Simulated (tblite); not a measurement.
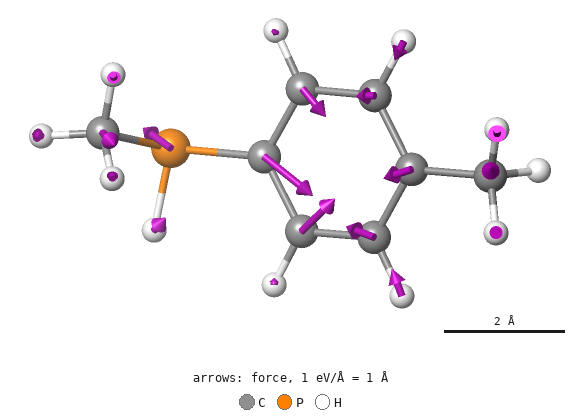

Starting geometry of C$_{8}$H$_{11}$P with the computed forces as purple arrows. The picture is a ball-and-stick view, seen at a tilt.

Method: GFN2-xTB geometry optimisation, gas phase (tblite 0.8.0). 

Q: What follows when this structure is relaxed?

A: It isn't relaxed: the largest force vector, on a C atom, is 1.17 eV/Å. The final displacements follow the starting forces only in part (cosine between the two patterns 0.48). Over 32 geometry steps the energy falls by 8.88 kJ/mol. An H atom moves most after the best rigid fit: 0.071 Å. By element the largest moves are H 0.071 Å, P 0.042 Å, C 0.033 Å. Among the contacts that change: C–P 1.808 → 1.830 Å, C–C 1.409 → 1.389 Å, H–P 1.417 → 1.401 Å, C–H 1.103 → 1.088 Å. Bond angles that change, for instance: C–P–H 99.4° → 95.1°, H–C–H 106.0° → 109.0°. Cost: 0.2 s on 1 thread of Arm Neoverse V2, on a shared host.
